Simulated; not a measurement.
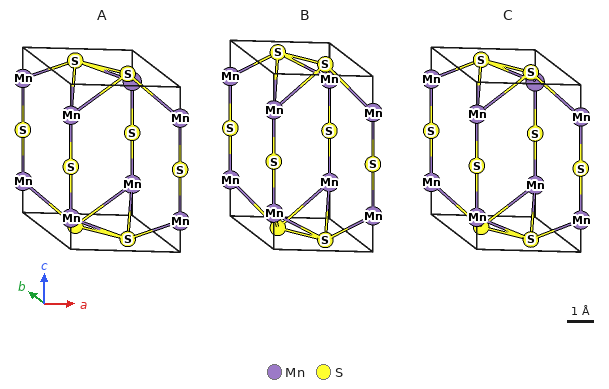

3 geometries from one relaxation of a crystal of Mn2S3 (a generated structure, set up in P6/mmm) (coarse preliminary run), in shuffled order. The picture is a ball-and-stick view of the cell of the calculation, seen from a free direction.

The calculation used an electronic-structure code, DFT PBE, scalar-relativistic, plane waves, PAW. Settings: plane-wave cutoff 420 eV; k-point mesh 6 × 6 × 2; occupations gaussian; smearing width 0.1 eV; collinear spin; cell and atoms relaxed; force threshold 0.04 eV/Å; at most 70 steps.

Put them in the order of the run, from the start to the converged end.

B, C, A. They are steps 0, 1, 5, at +212 meV per atom, +50.9 meV per atom relative to the last. After 4 accepted moves (5 points after the start) the energy has fallen by 212 meV per atom. Largest force component: 0.56 eV/Å at the start, 0.0058 eV/Å at the end. Pressure: 6.85 GPa at the start and 0.16 GPa at the end. At 1 point the geometry stayed and the basis and grid were re-selected for the new cell (energy shift of 1.8 meV per atom at most each time). The largest moves relative to the cell, 0.12 Å, are those of Mn atoms. S stays in place. Cell: a = b 3.942 → 4.348 Å (+10.3 %), c 7.509 → 7.064 Å (−5.9 %). Volume +14.4 %. Near-neighbour distances that change, for instance: Mn–Mn 3.091 → 2.663 Å, S–S 2.276 → 2.510 Å, Mn–S 2.751 → 2.842 Å, Mn–S 2.209 → 2.201 Å. The space group stays P6/mmm (No. 191).

Limits of the set-up: the k-point mesh is coarse for a cell with partly filled bands.

The PBE cell relaxation behind this (5 atoms in its input) took 67 s of wall time on one thread of Intel Xeon at 2.7 GHz, with a peak memory of 0.46 GiB. The command was `dft run input.yaml --threads 1 --pin off --max-ram 2560MiB --backend cpu --events-out ev --progress --plain --runs-dir out`. The host was shared, and the program was a development build.
